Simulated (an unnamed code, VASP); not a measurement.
# Os3C2 (graphene on Os) in two plane-wave programs, part 2 of 2

Aim: how closely do two programs agree when they are given the same cell, functional and k mesh?  The structure shown is the end of the VASP relaxation below.

VASP 6.6.1 and the unnamed code.

So far: Starting point; VASP: relaxation, PBE with D3(BJ).

## 3. The unnamed code: single point, PBE with D3(BJ)

Level of this step: the unnamed code beside VASP: Kohn-Sham DFT, plane waves, PBE with D3(BJ) (unnamed code).

The unnamed code runs on its default PAW (the set named soft_2) files.

The same cell, functional, mesh and smearing now go to the unnamed code, which takes its cutoff from its data sets.

input.yaml

```yaml
crystal:
  lattice:
    - [4.9263517, 0.0, 0.0]
    - [-2.46317585, 4.26634572, 0.0]
    - [0.0, 0.0, 26.29045684]
  atoms:
    - { symbol: Os, position: [0.0, 0.0, 0.30429292] }
    - { symbol: Os, position: [0.333333, 0.666667, 0.30429292] }
    - { symbol: Os, position: [0.666667, 0.333333, 0.30429292] }
    - { symbol: Os, position: [0.33333333, 0.33333333, 0.38404882] }
    - { symbol: Os, position: [0.66666633, 3.3e-07, 0.38404882] }
    - { symbol: Os, position: [3.3e-07, 0.66666633, 0.38404882] }
    - { symbol: Os, position: [0.0, 0.0, 0.46409851] }
    - { symbol: Os, position: [0.333333, 0.666667, 0.46446391] }
    - { symbol: Os, position: [0.666667, 0.333333, 0.46446391] }
    - { symbol: Os, position: [0.33089075, 0.33089075, 0.54192847] }
    - { symbol: Os, position: [0.66910891, 3.3e-07, 0.54192847] }
    - { symbol: Os, position: [3.3e-07, 0.66910891, 0.54192847] }
    - { symbol: C, position: [0.16688028, 0.33354928, 0.66518972] }
    - { symbol: C, position: [0.16666901, 0.83311972, 0.66518972] }
    - { symbol: C, position: [0.66666667, 0.33333333, 0.66560404] }
    - { symbol: C, position: [0.66645072, 0.83333099, 0.66518972] }
    - { symbol: C, position: [0.33354928, 0.16688028, 0.66518972] }
    - { symbol: C, position: [0.33333333, 0.66666667, 0.66560404] }
    - { symbol: C, position: [0.83311972, 0.16666901, 0.66518972] }
    - { symbol: C, position: [0.83333099, 0.66645072, 0.66518972] }
hamiltonian:
  xc: pbe
  pseudopotentials: { kind: paw }
  dispersion: d3bj
kpoints:
  mp_grid: { grid: [6, 6, 1] }
scf:
  occupations: { method: methfessel_paxton, width: 0.1 }
  n_extra_bands: 9
efield:
  axis: 3
  dipole_correction: true
  ramp_width: 0.04
output:
  forces: true
  eigenvalues: true
```

Started as:

```sh
> dft run input.yaml --threads 8 --pin off --max-ram 18432MiB --backend cpu --events-out ev --progress --plain --runs-dir out
```

Numbers of over 12 decimals in the logs are rounded to 6 here.

Output:

```text
Warning: the atoms were moved onto the symmetric positions of the space group found under crystal.symmetry.tolerance 1.0e-5 (fractional; no operation is sought that the atoms, as they stand in a round, miss by more than twice it, and no atom is moved by as much as it), and the run uses the moved positions. Before a round's move an operation carried an atom to 4.93e-6 Å from where it should land, the largest such dist [...]
scf.n_extra_bands = 9 over 112 filled bands (N_el = 224.0): the run solves 121 bands
Engine: dft, aarch64-unknown-linux-gnu
Pseudopotentials: kind: paw
Pseudopotential: Os, paw, valence charge 16, recommended cutoff 420 eV (normal), Os.paw
Pseudopotential: C, paw, valence charge 4, recommended cutoff 420 eV (normal), C.paw
Functional definition: PBE
  parameter kappa = 0.804
  parameter beta = 0.066725
  exchange = pbe_x(kappa = kappa, mu = beta*pi^2/3)
  correlation = pbe_c(beta = beta)
Crystal: 20 atoms, lattice volume = 552.560 Å³
Basis set: ecut = 420 eV, 10809 PW (Γ), exchange–correlation on 72×72×360 points (8 copies of the dense FFT grid, shifted against one another)
Bands: 121, of which v1, the nominal top of the filled ones, is band 112 counted from 1 (111 counted from 0)
Symmetry: 6 space group operations
Space group: P31m (ITA 157), of the structure as read, at distance tolerance 8.2e-5 Å
k-points: 7 of 36 (time reversal used)
Non-local potential: Os, projectors of the file, l = 0: 3, l = 1: 2, l = 2: 2, l = 3: 1
Non-local potential: C, projectors of the file, l = 0: 2, l = 1: 2, l = 2: 1
PAW form: soft (Blöchl's): semilocal exchange-correlation on the pseudo side does not see the compensation charge
PAW one-centre angular grid: Os, 590 points (default); XC on 64 Gauss nodes
PAW one-centre angular grid: C, 110 points (default); XC on 64 Gauss nodes
Initial density: superposition of atomic densities (neutral atoms: chi_scale 0, normalization atom), corrected by the library's trained network
Initial wavefunctions: pseudopotential atomic-orbital guess
Functional: x = pbe(κ = 0.804, μ = 0.219515), c = pbe(β = 0.066725)
SCF iter   1: F=—  HF=-138619.879990 eV  |F-HF|=—  |Δ(HF+E_count)|=         —  Δρ=1.20e-2  dr2=1.59e1  ethr=1.77e-3  p=0.219 e·Å  D=7.19e-2 V/Å  ΔV_dip=-1.89 eV  dr2_dipole=6.71e0  V_vac-E_F(+/−)=3.80/5.69 eV  ⟨swp⟩=7.9  Hψ=3850  notcnv=0
efield: sawtooth ramp at fractional position 0.9649 (placed from the atoms, in the widest stretch of the axis that holds none; the zero of the levels goes with the place), width 0.0400; the density the first Hamiltonian is built on has a dipole p = 0.219 e·Å; the dipole correction subtracts the counter field D = 7.19e-2 V/Å, which shifts the + side's vacuum level by -1.89 eV against the − side's; the planar-averaged density in the ramp window peaks in size at 4.4e-5 e/Å³
preconditioner: auto → LDOS  [metal: Δε(μ)=0.029 eV  Ē_g=5.804 eV  σ=0.100 eV  W_gap=0.24  n_scr=108 (ndim 8)  ℏωp=17.9 eV  f_vac=0.508  D(μ)=12.42/eV (n_scr^D=82)  β→1.0]
SCF iter   2: F=—  HF=-138619.655702 eV  |F-HF|=—  |Δ(HF+E_count)|=   2.24e-1  S|Δr|=    0.00e0  Δρ=4.26e-3  dr2=9.61e-1  ethr=1.77e-3  p=0.137 e·Å  D=4.47e-2 V/Å  ΔV_dip=-1.18 eV  dr2_dipole=4.17e-1  V_vac-E_F(+/−)=4.15/5.33 eV  ⟨swp⟩=2.0  Hψ=1082  notcnv=0  defer=7
SCF iter   3: F=—  HF=-138619.839838 eV  |F-HF|=—  |Δ(HF+E_count)|=   1.84e-1  S|Δr|=    0.00e0  Δρ=5.64e-3  dr2=2.81e0  ethr=4.29e-4  p=0.031 e·Å  D=1.01e-2 V/Å  ΔV_dip=-0.27 eV  dr2_dipole=1.36e0  V_vac-E_F(+/−)=4.99/5.25 eV  ⟨swp⟩=3.3  Hψ=1602  notcnv=0  defer=10  recentre
SCF iter   4: F=—  HF=-138619.625224 eV  |F-HF|=—  |Δ(HF+E_count)|=   2.15e-1  S|Δr|=    0.00e0  Δρ=1.03e-3  dr2=1.01e-1  ethr=4.29e-4  p=0.127 e·Å  D=4.17e-2 V/Å  ΔV_dip=-1.10 eV  dr2_dipole=6.44e-2  V_vac-E_F(+/−)=4.19/5.29 eV  ⟨swp⟩=2.3  Hψ=1450  notcnv=0  defer=11
SCF iter   5: F=—  HF=-138619.628248 eV  |F-HF|=—  |Δ(HF+E_count)|=   3.02e-3  S|Δr|=    0.00e0  Δρ=1.56e-3  dr2=3.04e-1  ethr=4.51e-5  p=0.085 e·Å  D=2.79e-2 V/Å  ΔV_dip=-0.73 eV  dr2_dipole=1.62e-1  V_vac-E_F(+/−)=4.51/5.24 eV  ⟨swp⟩=2.3  Hψ=1578  notcnv=0  defer=10  recentre
SCF iter   6: F=—  HF=-138619.620110 eV  |F-HF|=—  |Δ(HF+E_count)|=   8.14e-3  S|Δr|=    0.00e0  Δρ=4.99e-4  dr2=3.09e-2  ethr=4.51e-5  p=0.118 e·Å  D=3.87e-2 V/Å  ΔV_dip=-1.02 eV  dr2_dipole=2.03e-2  V_vac-E_F(+/−)=4.25/5.27 eV  ⟨swp⟩=2.0  Hψ=1294  notcnv=0  defer=10
SCF iter   7: F=—  HF=-138619.618489 eV  |F-HF|=—  |Δ(HF+E_count)|=   1.62e-3  S|Δr|=    0.00e0  Δρ=2.73e-4  dr2=7.79e-3  ethr=1.38e-5  p=0.110 e·Å  D=3.62e-2 V/Å  ΔV_dip=-0.95 eV  dr2_dipole=4.70e-3  V_vac-E_F(+/−)=4.30/5.26 eV  ⟨swp⟩=1.1  Hψ=992  notcnv=0  defer=8
SCF iter   8: F=—  HF=-138619.618164 eV  |F-HF|=—  |Δ(HF+E_count)|=   3.26e-4  S|Δr|=    0.00e0  Δρ=1.10e-4  dr2=1.67e-3  ethr=3.48e-6  p=0.105 e·Å  D=3.42e-2 V/Å  ΔV_dip=-0.90 eV  dr2_dipole=9.78e-4  V_vac-E_F(+/−)=4.35/5.25 eV  ⟨swp⟩=2.0  Hψ=985  notcnv=0  defer=8
SCF iter   9: F=—  HF=-138619.618133 eV  |F-HF|=—  |Δ(HF+E_count)|=   3.07e-5  S|Δr|=    0.00e0  Δρ=5.75e-5  dr2=5.36e-4  ethr=7.47e-7  p=0.105 e·Å  D=3.45e-2 V/Å  ΔV_dip=-0.91 eV  dr2_dipole=3.16e-4  V_vac-E_F(+/−)=4.34/5.25 eV  ⟨swp⟩=1.7  Hψ=1027  notcnv=0  defer=8
SCF iter  10: F=—  HF=-138619.618132 eV  |F-HF|=—  |Δ(HF+E_count)|=   7.38e-7  S|Δr|=    0.00e0  Δρ=8.98e-6  dr2=1.25e-5  ethr=2.39e-7  p=0.106 e·Å  D=3.47e-2 V/Å  ΔV_dip=-0.91 eV  dr2_dipole=7.76e-6  V_vac-E_F(+/−)=4.34/5.25 eV  ⟨swp⟩=2.0  Hψ=1059  notcnv=0  defer=8
SCF iter  11: F=—  HF=-138619.617804 eV  |F-HF|=—  |Δ(HF+E_count)|=   3.28e-4  S|Δr|=    0.00e0  Δρ=2.66e-6  dr2=1.19e-7  ethr=5.57e-9  p=0.106 e·Å  D=3.48e-2 V/Å  ΔV_dip=-0.91 eV  dr2_dipole=2.72e-8  V_vac-E_F(+/−)=4.34/5.25 eV  ⟨swp⟩=2.0  Hψ=1224  notcnv=0  defer=8
SCF iter  12: F=-138619.617804 eV  HF=-138619.617804 eV  |F-HF|=4.02e-9  |Δ(HF+E_count)|=   3.02e-8  S|Δr|=    0.00e0  Δρ=1.20e-6  dr2=2.30e-8  ethr=4.46e-11  p=0.106 e·Å  D=3.48e-2 V/Å  ΔV_dip=-0.91 eV  dr2_dipole=3.24e-9  V_vac-E_F(+/−)=4.34/5.25 eV  ⟨swp⟩=12.0  Hψ=3795  notcnv=0
SCF 1 converged in 12 iterations: F = -138619.617804 eV  dr2 = 2.30e-8
  greatest PAW one-centre occupation: 1.000 electrons in one spin orbital (limit 2), on the Os atom at site 6 (counted from 0), in its partial waves of l = 0
SCF converged after 12 iterations
Stability not checked: this state was not tested for a lower state beside it, because cold or Methfessel-Paxton smearing, or corrected tetrahedra, fill the levels in a way that the test cannot read (fill_not_monotonic; see scf.lower_state_search)
Free energy (F): -138619.617804 eV
Harris-Foulkes:  -138619.617804 eV  (|F-HF|=4.02e-9)
Internal energy: -138619.629496 eV  (E = F + TS)
E sigma→0 (E₀):  -138619.620727 eV
Entropy (-TS):   0.011692 eV (0.585 meV/atom)
Fermi energy:    6.105555 eV
Dipole field:    D = 0.034726 V/Å  (p = 0.106041 e·Å, saw-weighted, corrected)
Work function:   Φ+ = 4.3366 eV   Φ− = 5.2496 eV
Levels:          The Fermi level and band energies are counted from a zero that moves with the ramp; work functions are not
--- Per-component energies (eV) ---
  E_band       = -4640.849845
  E_kinetic    = 7436.133762
  E_local      = -345959.360836  (includes V_loc(G=0)·N_el)
  E_nonlocal   = 191.094298
  E_hartree    = 170053.517563
  E_xc         = -3565.933580
  E_vxc        = -3858.793290  (∫ρ·V_xc dr)
  E_paw        = -108931.749241  (= ΣΔE_a)
  E_vpaw       = -2562.426131  (= ΣTr[D̂ρ^β])
  E_aug_tail   = -0.000728  (compensation charges beyond the density's cutoff)
  E_efield     = 0.001841  (sawtooth field / dipole correction)
  E_vefield    = 5.479343  (∫n·V_field dr)
  E_ewald      = 142163.472870
  E_disp       = -6.805443  (pairwise vdW)
  E_smearing   = 0.011692  (= −TS)
  E_closure    = 0.000000  (closes the sum)
  Σ components = -138619.617804   (vs F -138619.617804, Δ=0.00e0)
--- Forces (eV/Å), atoms counted from 1 ---
  atom   1  Os    -0.00000000    -0.00000000     0.71249244
  atom   2  Os    -0.00000000    -0.00000000     0.71630562
  atom   3  Os    -0.00000000    -0.00000000     0.71630562
  atom   4  Os     0.01029278     0.01782762    -0.79295387
  atom   5  Os    -0.02058556     0.00000000    -0.79295387
  atom   6  Os     0.01029278    -0.01782762    -0.79295387
  atom   7  Os     0.00000000    -0.00000000    -0.02919286
  atom   8  Os     0.00000000    -0.00000000    -0.03132915
  atom   9  Os     0.00000000     0.00000000    -0.03132915
  atom  10  Os     0.01024624     0.01774701     0.04348791
  atom  11  Os    -0.02049248     0.00000000     0.04348791
  atom  12  Os     0.01024624    -0.01774701     0.04348791
  atom  13  C     -0.00937063     0.00620700     0.02204513
  atom  14  C      0.01006074     0.00501171     0.02204513
  atom  15  C     -0.00000000     0.00000000     0.03140491
  atom  16  C     -0.00069011    -0.01121871     0.02204513
  atom  17  C      0.01006074    -0.00501171     0.02204513
  atom  18  C     -0.00000000    -0.00000000     0.03140491
  atom  19  C     -0.00069011     0.01121871     0.02204513
  atom  20  C     -0.00937063    -0.00620700     0.02204513
  max |Σ_I F_I| component: 6.48e-5 eV/Å
--- Band table (eV; the first three rows and the last of 7) ---
  k-point 0: bands = [... 108 lower, 5.0723, 5.6722, 5.6722, 5.8648, 6.3615, 6.3615, 6.8071, 6.8071, ... 5 higher]
  k-point 1: bands = [... 108 lower, 5.0472, 5.5412, 5.6022, 5.7049, 5.8743, 6.3271, 6.6587, 6.6728, ... 5 higher]
  k-point 2: bands = [... 108 lower, 5.4973, 5.5903, 5.7756, 5.8675, 6.0560, 6.2485, 6.3985, 6.4281, ... 5 higher]
  k-point 6: bands = [... 108 lower, 6.0395, 6.0395, 6.2238, 6.2238, 6.2480, 6.5304, 6.5430, 6.5430, ... 5 higher]
```

Run time: 14 s. Hardware: 8 threads of Arm Neoverse N1, shared host; peak memory 2.2 GiB.

In the SCF lines HF is the Harris–Foulkes energy and dr2 the Hartree energy of the density residual, in eV; the loop may stop once dr2 is under the threshold and the program's other checks hold. Hψ counts applications of the Hamiltonian.

## 4. Differences

Known differences besides the PAW data sets themselves: the data sets hold 224 valence electrons in the unnamed code (default PAW (the set named soft_2) files) and 128 in VASP; the cutoff is 420 eV in the unnamed code and 400 eV in VASP (PREC = Normal, projectors in real space). Total energies have different zeros and are not compared.

Forces on 10 of the 20 atoms, picked by the larger force of the two programs (eV/Å; atoms numbered as in POSCAR):

| atom | unnamed code x, y, z | VASP x, y, z |
| --- | --- | --- |
| Os1 | 0.000, 0.000, 0.712 | 0.000, 0.000, 0.746 |
| Os2 | 0.000, 0.000, 0.716 | 0.000, 0.000, 0.748 |
| Os3 | 0.000, 0.000, 0.716 | 0.000, 0.000, 0.748 |
| Os4 | 0.010, 0.018, -0.793 | 0.010, 0.018, -0.794 |
| Os5 | -0.021, 0.000, -0.793 | -0.020, 0.000, -0.794 |
| Os6 | 0.010, -0.018, -0.793 | 0.010, -0.018, -0.794 |
| Os10 | 0.010, 0.018, 0.043 | 0.010, 0.018, 0.007 |
| Os11 | -0.020, 0.000, 0.043 | -0.021, 0.000, 0.007 |
| Os12 | 0.010, -0.018, 0.043 | 0.010, -0.018, 0.007 |
| C15 | 0.000, 0.000, 0.031 | 0.000, 0.000, 0.026 |

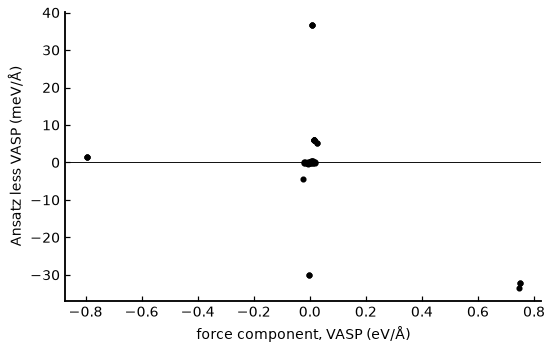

Difference of the force components against their size.

The forces differ by 12 meV/Å r.m.s., which is 5.1 % of the r.m.s. force of 0.24 eV/Å (both taken over all components, held atoms included).

## 5. Looking for the cause

The difference is large enough to ask for its cause, so further runs change the set-up of one program at a time, as the table lists.

| run | r.m.s. force difference (% of the r.m.s. force) |
| --- | --- |
| as above | 5.1 |
| unnamed code's larger PAW set (cutoff 800 eV) | 5.8 |
| norm-conserving potentials (cutoff 1116 eV) | 5.8 |

Wall times of the further runs, in the table's order: the unnamed code 39 s and the unnamed code 56 s, on 8 threads of Arm Neoverse N1, shared host.

## 6. Results

| Item | Value |
| --- | --- |
| r.m.s. force difference (single point, PBE with D3(BJ)) | 5.1 % of the r.m.s. force |

**Reading.** The r.m.s. force difference is 5.1 % of the r.m.s. force (single point, PBE with D3(BJ)), beyond the 3 % picked in this series as the mark of a large difference. For single point, PBE with D3(BJ): no further run halves the r.m.s. force difference; only the unnamed code's side was varied, and the unnamed code's runs with other potentials lie closer to each other than to VASP, which for this quantity points to VASP's side; this was not tested here. How closely two codes agree says nothing of how well the functional describes the real material.

[Lines on the potential files, build, host, timing and source positions are cut from VASP's logs without a mark.]

[Logs are printed without paths, hosts, clocks, repeated set-up lines and the standing remarks that a program may print on its own settings, such as how far it seeks lower states.]

[Hosts, paths, dates, database ids (printed as entryN), source tags and the programs' standing remarks are cut or masked in the printed files.]
